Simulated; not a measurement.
# CH3AlOS: molecular dynamics

Aim: follow the molecule's vibrations and see whether its bonds hold. The start is relaxed first. Runs: 100 steps of 0.25 fs at constant energy, with velocities drawn for 700 K; 100 steps of 0.5 fs under a Langevin thermostat at 500 K; 40 steps of 2.5 fs under a Nosé-Hoover thermostat at 500 K. SMILES of the start: [OH][Al]1[CH2][S]1.

Method: RKS revPBE-D4/6-31G*.

1 further run of the same task is left out (it didn't finish).

### Step 1. Starting point

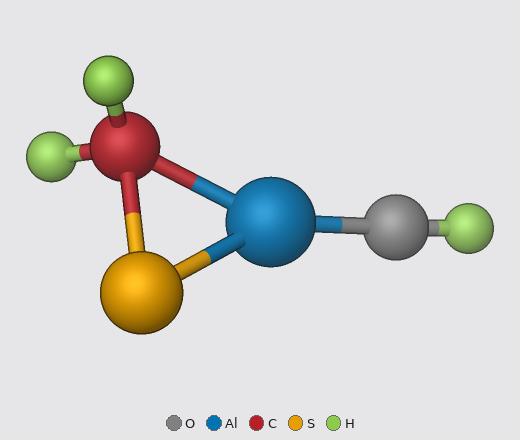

The starting structure, seen from a chosen angle (oxygen grey, aluminium blue, carbon red, sulfur amber, hydrogen green).

As a file:

```xyz
7

O    -1.8442    0.9446   -0.7619
Al   -0.5725    0.0239   -0.3228
C     1.1408   -0.1947    0.5946
S     0.4812   -1.8670   -0.3122
H    -2.5706    1.5009   -1.0091
H     1.2530   -0.4362    1.6479
H     2.1124    0.0285    0.1635
```

### Step 2. Preparing the start

The input, input.yaml:

```yaml
crystal:
  periodic: [false, false, false]
  atoms:
    - { symbol: O, position_ang: [-1.84422, 0.94462, -0.76187] }
    - { symbol: Al, position_ang: [-0.57254, 0.02391, -0.32281] }
    - { symbol: C, position_ang: [1.14083, -0.19473, 0.59461] }
    - { symbol: S, position_ang: [0.48117, -1.86698, -0.31224] }
    - { symbol: H, position_ang: [-2.5706, 1.50087, -1.00906] }
    - { symbol: H, position_ang: [1.25299, -0.4362, 1.64788] }
    - { symbol: H, position_ang: [2.11236, 0.02851, 0.16348] }
basis:
  gaussian: { orbitals: "6-31G*" }
hamiltonian:
  xc: revpbe
  dispersion: d4
relax:
  f_tol: 0.02
  max_steps: 40
scf:
  lower_state_search: "off"
output:
  orbitals: {}
```

Launch:

```bash
$ dft run input.yaml --threads 1 --pin off --max-ram 2048MiB --backend cpu --events-out ev --progress --plain --runs-dir out
```

The log of the run, shortened:

```text
Warning: RAYON_NUM_THREADS=1 ignored (pool sized by the plan → 1); use --threads N
[...]
Functional definition: revPBE
[...]
848 factors; their error is unknown
[...]
mean field -20560.68873860 eV, -755.5913746082 hartree, gradient 2.3e-6 eV, S^2 0.000000; 0 other end points of the search recorded, 0 dependent functions left out
[...]
reference -20560.68878659 eV, -755.5913763717 hartree; 23, 23 occupied and 51, 51 virtual orbitals, 848 factors
relax step   1: F+E_penalty+E_count = -20561.07904424 eV  Δ(F+E_penalty+E_count) = +0.000e0 eV  max|allowed force component| = 1.645e0 eV/Å  Δτ_max = 0.0000 Å  (17 SCF iters, accepted)
[...]
relax step   4: F+E_penalty+E_count = -20561.14138151 eV  Δ(F+E_penalty+E_count) = -2.314e-3 eV  max|allowed force component| = 7.466e-2 eV/Å  Δτ_max = 0.0102 Å  (21 SCF iters, accepted)
[...]
relax step   7: F+E_penalty+E_count = -20561.14281112 eV  Δ(F+E_penalty+E_count) = -1.968e-4 eV  max|allowed force component| = 1.027e-1 eV/Å  Δτ_max = 0.0050 Å  (21 SCF iters, accepted)
[...]
relax step  10: F+E_penalty+E_count = -20561.33381145 eV  Δ(F+E_penalty+E_count) = -3.946e-2 eV  max|allowed force component| = 3.929e-1 eV/Å  Δτ_max = 0.0596 Å  (19 SCF iters, accepted)
[...]
relax step  12: F+E_penalty+E_count = -20561.37059208 eV  Δ(F+E_penalty+E_count) = -3.478e-3 eV  max|allowed force component| = 3.514e-2 eV/Å  Δτ_max = 0.0257 Å  (20 SCF iters, accepted)
[...]
relax step  13: F+E_penalty+E_count = -20561.37065990 eV  Δ(F+E_penalty+E_count) = -6.782e-5 eV  max|allowed force component| = 5.786e-3 eV/Å  Δτ_max = 0.0048 Å  (22 SCF iters, accepted)
Total energy: -20561.37070974 eV, -755.6164365855 hartree
Atom 0 at    -1.790719     1.312823    -0.611422 Å, force     0.001510    -0.000654     0.001186 eV/Å
Atom 1 at    -0.524004     0.207858    -0.234478 Å, force    -0.002399     0.004677    -0.001478 eV/Å
Atom 2 at     1.153669    -0.247457     0.588803 Å, force     0.005786    -0.000995     0.002734 eV/Å
Atom 3 at     0.315852    -1.762607    -0.389153 Å, force     0.001489    -0.004027    -0.000764 eV/Å
Atom 4 at    -2.536362     0.990259    -1.150944 Å, force    -0.001239     0.000009    -0.000189 eV/Å
Atom 5 at     1.253584    -0.496506     1.654142 Å, force    -0.003255     0.000637     0.000731 eV/Å
Atom 6 at     2.127971    -0.004370     0.143041 Å, force    -0.001891     0.000352    -0.002219 eV/Å
Dipole moment:    -0.286748     0.305003    -0.066999 e Å
Checks for a lower state left out: stability, starts, cluster_reference, orbital_swaps, neighbouring_geometries, increment
```

Wall time 26 s (1 thread of Arm Neoverse V2, shared host); peak memory 0.14 GiB.

Step by step:

```
step  energy from step 1 (eV)  largest force component (eV/Å)
   1                   0.0000                          1.6446
   2                  -0.0418                          0.7850
   3                  -0.0600                          0.2891
   4                  -0.0623                          0.0747
   5                  -0.0631                          0.0689
   6                  -0.0636                          0.0529
   7                  -0.0638                          0.1027
   8                  -0.1366                          1.1880
   9                  -0.2153                          0.5703
  10                  -0.2548                          0.3929
  11                  -0.2881                          0.1938
  12                  -0.2915                          0.0351
  13                  -0.2916                          0.0058
```

Step 1 is the start.

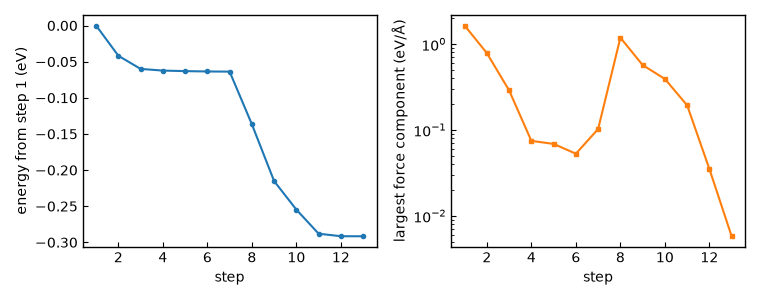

Energy and largest force along the relaxation.

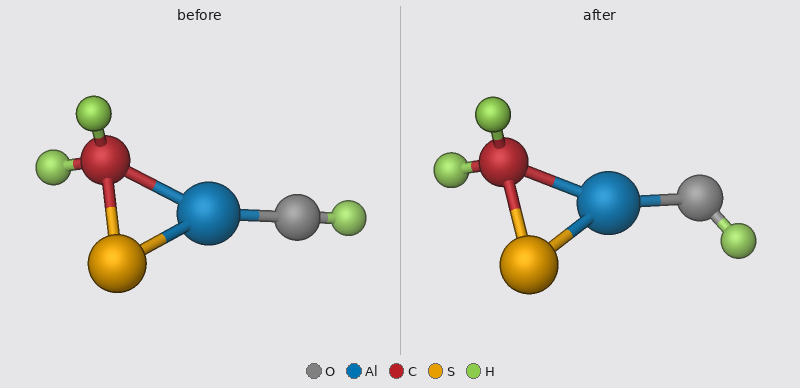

Before and after, at one scale.

After: Bond lengths: O1–Al2 1.723 Å, Al2–C3 1.923 Å, Al2–S4 2.148 Å, C3–S4 1.988 Å, O1–H5 0.975 Å, C3–H6 1.099 Å, C3–H7 1.099 Å. Angles: O1–Al2–C3 152.5°, O1–Al2–S4 149.4°, C3–Al2–S4 58.2°, Al2–O1–H5 118.1°, Al2–C3–S4 66.6°, Al2–C3–H6 123.2°, Al2–C3–H7 123.2°, S4–C3–H6 110.0°, S4–C3–H7 110.0°, H6–C3–H7 111.3°, Al2–S4–C3 55.3°.

### Step 3. Run 1

100 steps of 0.25 fs at constant energy, with velocities drawn for 700 K, from the relaxed start.

The input, input.yaml:

```yaml
crystal:
  periodic: [false, false, false]
  atoms:
    - { symbol: O, position_ang: [-1.790719, 1.312823, -0.611422] }
    - { symbol: Al, position_ang: [-0.524004, 0.207858, -0.234478] }
    - { symbol: C, position_ang: [1.153669, -0.247457, 0.588803] }
    - { symbol: S, position_ang: [0.315852, -1.762607, -0.389153] }
    - { symbol: H, position_ang: [-2.536362, 0.990259, -1.150944] }
    - { symbol: H, position_ang: [1.253584, -0.496506, 1.654142] }
    - { symbol: H, position_ang: [2.127971, -0.00437, 0.143041] }
basis:
  gaussian: { orbitals: "6-31G*" }
hamiltonian:
  xc: revpbe
  dispersion: d4
md:
  timestep: 0.25
  n_steps: 100
  ensemble: nve
  temperature: 700.0
  initial_velocities: maxwell_boltzmann
  seed: 376412
scf:
  lower_state_search: "off"
```

Launch:

```bash
$ dft run input.yaml --threads 1 --pin off --max-ram 2048MiB --backend cpu --events-out ev --progress --plain --runs-dir out
```

The log of the run, shortened:

```text
Warning: RAYON_NUM_THREADS=1 ignored (pool sized by the plan → 1); use --threads N
[...]
[... 1 set-up line as earlier in the session ...]
[...]
848 factors; their error is unknown
[...]
mean field -20560.98308037 eV, -755.6021914687 hartree, gradient 1.2e-6 eV, S^2 0.000000; 0 other end points of the search recorded, 0 dependent functions left out
[...]
reference -20560.98313017 eV, -755.6021932990 hartree; 23, 23 occupied and 51, 51 virtual orbitals, 848 factors
md step     0: t =     0.00 fs  T =   700.0 K  F+E_penalty+E_count = -20561.37065953 eV  E_kin = 0.452410 eV  conserved = -20560.91824953 eV  (17 SCF iters)
[...]
md step    12: t =     3.00 fs  T =   405.6 K  F+E_penalty+E_count = -20561.17978218 eV  E_kin = 0.262130 eV  conserved = -20560.91765173 eV  (22 SCF iters)
[...]
md step    24: t =     6.00 fs  T =   299.4 K  F+E_penalty+E_count = -20561.11138990 eV  E_kin = 0.193476 eV  conserved = -20560.91791417 eV  (22 SCF iters)
[...]
md step    36: t =     9.00 fs  T =   247.3 K  F+E_penalty+E_count = -20561.07770739 eV  E_kin = 0.159840 eV  conserved = -20560.91786744 eV  (22 SCF iters)
[...]
md step    48: t =    12.00 fs  T =   347.4 K  F+E_penalty+E_count = -20561.14241959 eV  E_kin = 0.224547 eV  conserved = -20560.91787302 eV  (22 SCF iters)
md step    49: t =    12.25 fs  T =   351.1 K  F+E_penalty+E_count = -20561.14476711 eV  E_kin = 0.226889 eV  conserved = -20560.91787771 eV  (22 SCF iters)
```

### Step 4. More of the same log: dynamics from the start

Output, continued, shortened:

```text
md step    50: t =    12.50 fs  T =   354.1 K  F+E_penalty+E_count = -20561.14672796 eV  E_kin = 0.228838 eV  conserved = -20560.91788949 eV  (22 SCF iters)
[...]
md step    62: t =    15.50 fs  T =   288.8 K  F+E_penalty+E_count = -20561.10429136 eV  E_kin = 0.186655 eV  conserved = -20560.91763678 eV  (22 SCF iters)
[...]
md step    74: t =    18.50 fs  T =   345.7 K  F+E_penalty+E_count = -20561.14138846 eV  E_kin = 0.223439 eV  conserved = -20560.91794946 eV  (21 SCF iters)
[...]
md step    86: t =    21.50 fs  T =   381.0 K  F+E_penalty+E_count = -20561.16424193 eV  E_kin = 0.246238 eV  conserved = -20560.91800434 eV  (21 SCF iters)
[...]
md step    98: t =    24.50 fs  T =   258.8 K  F+E_penalty+E_count = -20561.08483656 eV  E_kin = 0.167260 eV  conserved = -20560.91757693 eV  (22 SCF iters)
[...]
Total energy: -20561.07737562 eV, -755.6056567553 hartree
Atom 0 at    -1.800917     1.376820    -0.582964 Å, force     1.993012     0.119641     1.248689 eV/Å
Atom 1 at    -0.550952     0.211503    -0.263981 Å, force     0.211594    -0.381560     0.148628 eV/Å
Atom 2 at     1.141931    -0.257858     0.567889 Å, force    -0.695660     0.758306     1.960740 eV/Å
Atom 3 at     0.351948    -1.811275    -0.377361 Å, force     0.151692     0.937140     0.072893 eV/Å
Atom 4 at    -2.537832     1.164711    -1.118760 Å, force    -1.714929    -0.519524    -1.246022 eV/Å
Atom 5 at     1.194042    -0.369545     1.721287 Å, force    -0.178470    -0.227939    -1.625850 eV/Å
Atom 6 at     2.063995     0.252736     0.255869 Å, force     0.232760    -0.686063    -0.559077 eV/Å
Dipole moment:    -0.358958     0.366157    -0.112789 e Å
Checks for a lower state left out: stability, starts, cluster_reference, orbital_swaps, neighbouring_geometries, increment
```

Wall time 2.3 min (1 thread of Arm Neoverse V2, shared host); peak memory 0.092 GiB.

### Step 5. What the atoms did

The trajectory, every 4 steps (energies from step 0):

```
time (fs)  T (K)  potential energy change (meV/atom)  total energy change (meV/atom)
      0.0    700                                 0.0                            0.00
      1.0    632                                 6.4                            0.03
      2.0    498                                18.8                            0.08
      3.0    406                                27.3                            0.09
      4.0    383                                29.3                            0.06
      5.0    369                                30.6                            0.03
      6.0    299                                37.0                            0.05
      7.0    219                                44.5                            0.08
      8.0    207                                45.6                            0.07
      9.0    247                                41.9                            0.05
     10.0    294                                37.5                            0.05
     11.0    328                                34.4                            0.05
     12.0    347                                32.6                            0.05
     13.0    357                                31.7                            0.05
     14.0    338                                33.4                            0.04
     15.0    295                                37.4                            0.07
     16.0    305                                36.6                            0.08
     17.0    373                                30.2                            0.03
     18.0    380                                29.6                            0.02
     19.0    305                                36.6                            0.07
     20.0    272                                39.6                            0.10
     21.0    337                                33.6                            0.06
     22.0    412                                26.7                            0.02
     23.0    394                                28.3                            0.02
     24.0    297                                37.3                            0.08
     25.0    247                                41.9                            0.10
```

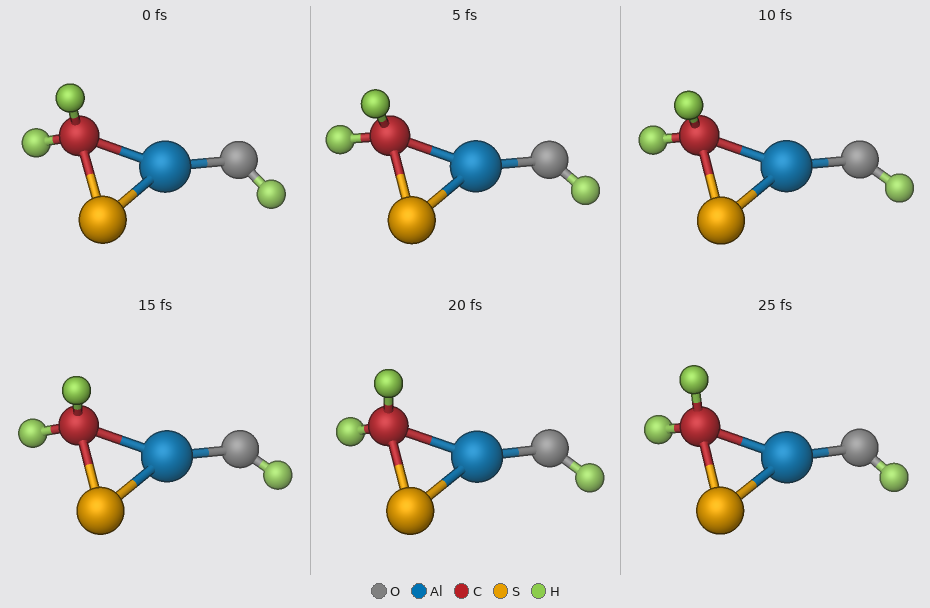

Six frames of the run, seen from a chosen angle. Sticks join atoms within a bonding distance in each frame.

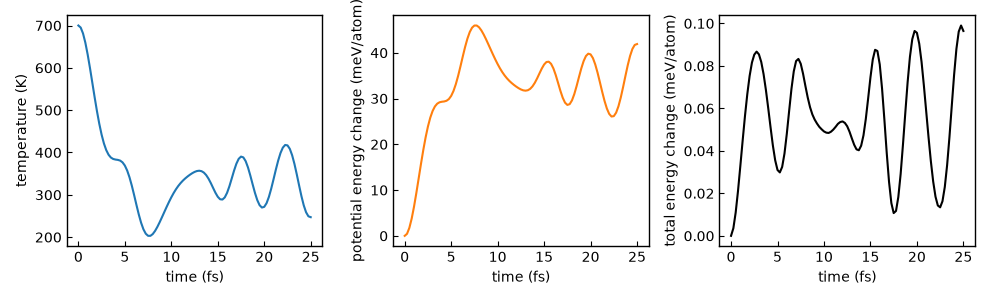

Traces against time; each panel has its own scale.

### Step 6. Positions and forces

Positions (Å) and forces (eV/Å):

```xyz
7
time_fs=3.0 T=406 dE=0.1909
O    -1.796    1.320   -0.610   -1.354   -0.312   -0.899
Al   -0.528    0.216   -0.237   -0.067   -0.371   -0.133
C     1.139   -0.234    0.590    1.037   -0.972    1.744
S     0.325   -1.776   -0.389   -0.328    0.364    0.076
H    -2.607    1.065   -1.170    1.565    0.309    1.021
H     1.379   -0.536    1.689   -0.908    0.499   -1.395
H     2.140   -0.116    0.163    0.056    0.483   -0.414
7
time_fs=6.2 T=276 dE=0.2744
O    -1.807    1.327   -0.613    1.996    0.349    1.284
Al   -0.533    0.224   -0.240   -0.050   -0.562   -0.188
C     1.132   -0.226    0.603    1.671   -0.855   -0.182
S     0.335   -1.790   -0.389   -0.634    0.669    0.149
H    -2.576    1.164   -1.121   -1.527   -0.533   -1.079
H     1.434   -0.537    1.617   -0.927    0.118    0.361
H     2.150   -0.191    0.148   -0.527    0.814   -0.345
7
time_fs=9.5 T=272 dE=0.2773
O    -1.810    1.335   -0.610   -0.157    0.029   -0.097
Al   -0.538    0.230   -0.244    0.117   -0.836   -0.141
C     1.138   -0.225    0.614    0.593   -0.352   -2.062
S     0.342   -1.801   -0.388   -0.763    0.881    0.183
H    -2.634    1.224   -1.138    0.699   -0.206    0.343
H     1.403   -0.529    1.587   -0.278   -0.334    1.891
H     2.116   -0.186    0.099   -0.213    0.817   -0.116
7
time_fs=12.5 T=354 dE=0.2239
O    -1.811    1.344   -0.606   -0.799   -0.007   -0.496
Al   -0.542    0.232   -0.248    0.191   -0.953   -0.055
C     1.148   -0.227    0.612   -0.225   -0.921    0.497
S     0.346   -1.810   -0.387   -0.704    1.038    0.171
H    -2.655    1.256   -1.142    1.342   -0.184    0.737
H     1.342   -0.539    1.689   -0.267    0.512   -1.060
H     2.068   -0.110    0.044    0.462    0.517    0.207
7
time_fs=15.5 T=289 dE=0.2664
O    -1.815    1.352   -0.604    2.422    0.134    1.487
Al   -0.546    0.232   -0.253    0.229   -0.879    0.064
C     1.156   -0.236    0.612   -0.653   -0.488    0.247
S     0.349   -1.815   -0.386   -0.514    1.159    0.174
H    -2.595    1.270   -1.104   -1.859   -0.455   -1.288
H     1.262   -0.513    1.720    0.236    0.520   -1.503
H     2.051    0.009    0.009    0.140    0.009    0.818
7
time_fs=18.8 T=325 dE=0.2429
O    -1.809    1.361   -0.595   -0.639   -0.120   -0.461
Al   -0.549    0.228   -0.257    0.365   -0.913    0.139
C     1.160   -0.248    0.611   -0.967    0.743   -2.844
S     0.351   -1.817   -0.383   -0.240    1.209    0.196
H    -2.636    1.247   -1.141    1.064   -0.123    0.598
H     1.198   -0.443    1.644    0.563   -0.293    1.543
H     2.045    0.137    0.047   -0.146   -0.503    0.829
7
time_fs=22.0 T=412 dE=0.1866
O    -1.804    1.370   -0.588   -0.437   -0.243   -0.387
Al   -0.550    0.221   -0.261    0.336   -0.718    0.156
C     1.156   -0.256    0.591   -1.465    0.556   -0.349
S     0.351   -1.816   -0.381    0.020    1.143    0.161
H    -2.611    1.210   -1.143    0.775   -0.042    0.462
H     1.185   -0.392    1.673    0.230   -0.247    0.107
H     2.035    0.220    0.159    0.542   -0.450   -0.150
7
time_fs=25.0 T=247 dE=0.2933
O    -1.801    1.377   -0.583    1.993    0.120    1.249
Al   -0.551    0.211   -0.264    0.212   -0.382    0.149
C     1.142   -0.258    0.568   -0.696    0.758    1.961
S     0.352   -1.811   -0.377    0.152    0.937    0.073
H    -2.538    1.165   -1.119   -1.715   -0.519   -1.246
H     1.194   -0.369    1.721   -0.178   -0.228   -1.626
H     2.064    0.253    0.256    0.233   -0.686   -0.559
```

On run 1: The temperature starts at 700 K and averages 334 K in the second half, where it ranges from 247 to 418 K. About half is expected from a start at a minimum: kinetic energy passes into potential energy until both shares match. The total energy strays from its start by at most 0.10 meV/atom, 0.3 % of the mean kinetic energy, which is good for a step of 0.25 fs. The bonds all hold.

### Step 7. Run 2

100 steps of 0.5 fs under a Langevin thermostat at 500 K, starting from the last frame of an earlier run, with new velocities.

The input, input.yaml:

```yaml
crystal:
  periodic: [false, false, false]
  atoms:
    - { symbol: O, position_ang: [-1.800917, 1.37682, -0.582964] }
    - { symbol: Al, position_ang: [-0.550952, 0.211503, -0.263981] }
    - { symbol: C, position_ang: [1.141931, -0.257858, 0.567889] }
    - { symbol: S, position_ang: [0.351948, -1.811275, -0.377361] }
    - { symbol: H, position_ang: [-2.537832, 1.164711, -1.11876] }
    - { symbol: H, position_ang: [1.194042, -0.369545, 1.721287] }
    - { symbol: H, position_ang: [2.063995, 0.252736, 0.255869] }
basis:
  gaussian: { orbitals: "6-31G*" }
hamiltonian:
  xc: revpbe
  dispersion: d4
md:
  timestep: 0.5
  n_steps: 100
  ensemble: nvt_langevin
  temperature: 500.0
  initial_velocities: maxwell_boltzmann
  seed: 190962
  friction: 0.05
scf:
  lower_state_search: "off"
```

Launch:

```bash
$ dft run input.yaml --threads 1 --pin off --max-ram 2048MiB --backend cpu --events-out ev --progress --plain --runs-dir out
```

The log of the run, shortened:

```text
Warning: RAYON_NUM_THREADS=1 ignored (pool sized by the plan → 1); use --threads N
[...]
[... 1 set-up line as earlier in the session ...]
[...]
848 factors; their error is unknown
[...]
mean field -20560.69673276 eV, -755.5916683883 hartree, gradient 2.6e-7 eV, S^2 0.000000; 0 other end points of the search recorded, 0 dependent functions left out
[...]
reference -20560.69678277 eV, -755.5916702259 hartree; 23, 23 occupied and 51, 51 virtual orbitals, 848 factors
md step     0: t =     0.00 fs  T =   428.6 K  F+E_penalty+E_count = -20561.07732632 eV  E_kin = 0.387780 eV  (19 SCF iters)
[...]
md step    12: t =     6.00 fs  T =   557.7 K  F+E_penalty+E_count = -20561.27391821 eV  E_kin = 0.504616 eV  (21 SCF iters, 3 dispersion substeps)
[...]
md step    24: t =    12.00 fs  T =   266.5 K  F+E_penalty+E_count = -20561.03913829 eV  E_kin = 0.241117 eV  (21 SCF iters, 3 dispersion substeps)
[...]
md step    36: t =    18.00 fs  T =   462.5 K  F+E_penalty+E_count = -20561.17037952 eV  E_kin = 0.418468 eV  (21 SCF iters, 3 dispersion substeps)
[...]
md step    48: t =    24.00 fs  T =   437.0 K  F+E_penalty+E_count = -20561.21192315 eV  E_kin = 0.395423 eV  (21 SCF iters, 3 dispersion substeps)
md step    49: t =    24.50 fs  T =   485.1 K  F+E_penalty+E_count = -20561.20135140 eV  E_kin = 0.438968 eV  (21 SCF iters, 3 dispersion substeps)
```

### Step 8. More of the same log: dynamics from the last frame of an earlier run

The log, continued, shortened:

```text
md step    50: t =    25.00 fs  T =   488.1 K  F+E_penalty+E_count = -20561.18781139 eV  E_kin = 0.441614 eV  (21 SCF iters, 3 dispersion substeps)
[...]
md step    62: t =    31.00 fs  T =   553.0 K  F+E_penalty+E_count = -20561.01002825 eV  E_kin = 0.500391 eV  (20 SCF iters, 3 dispersion substeps)
[...]
md step    74: t =    37.00 fs  T =   284.6 K  F+E_penalty+E_count = -20560.86183896 eV  E_kin = 0.257481 eV  (21 SCF iters, 3 dispersion substeps)
[...]
md step    86: t =    43.00 fs  T =   377.2 K  F+E_penalty+E_count = -20560.92530327 eV  E_kin = 0.341299 eV  (21 SCF iters, 3 dispersion substeps)
[...]
md step    98: t =    49.00 fs  T =   516.4 K  F+E_penalty+E_count = -20560.92536561 eV  E_kin = 0.467265 eV  (21 SCF iters, 3 dispersion substeps)
[...]
Total energy: -20560.91154592 eV, -755.5995626261 hartree
Atom 0 at    -1.737901     1.278597    -0.679689 Å, force    -1.296686    -0.363931     0.351119 eV/Å
Atom 1 at    -0.500792     0.158644    -0.198321 Å, force     0.269774     0.832434    -0.435261 eV/Å
Atom 2 at     1.368664    -0.186903     0.337550 Å, force     0.840228     0.231633    -2.564634 eV/Å
Atom 3 at     0.323607    -1.763035    -0.451114 Å, force     0.409520    -0.433637    -0.042826 eV/Å
Atom 4 at    -2.727969     1.071310    -0.653475 Å, force     1.669681     0.166031    -0.060968 eV/Å
Atom 5 at     1.439625    -0.487156     1.326574 Å, force     0.328512    -0.479350     2.544142 eV/Å
Atom 6 at     2.473683    -0.103815    -0.070633 Å, force    -2.221031     0.046821     0.208428 eV/Å
Dipole moment:    -0.391665     0.264979     0.229447 e Å
Checks for a lower state left out: stability, starts, cluster_reference, orbital_swaps, neighbouring_geometries, increment
```

Wall time 2.4 min (1 thread of Arm Neoverse V2, shared host); peak memory 0.096 GiB.

(Part 1 of 2 ends here.)
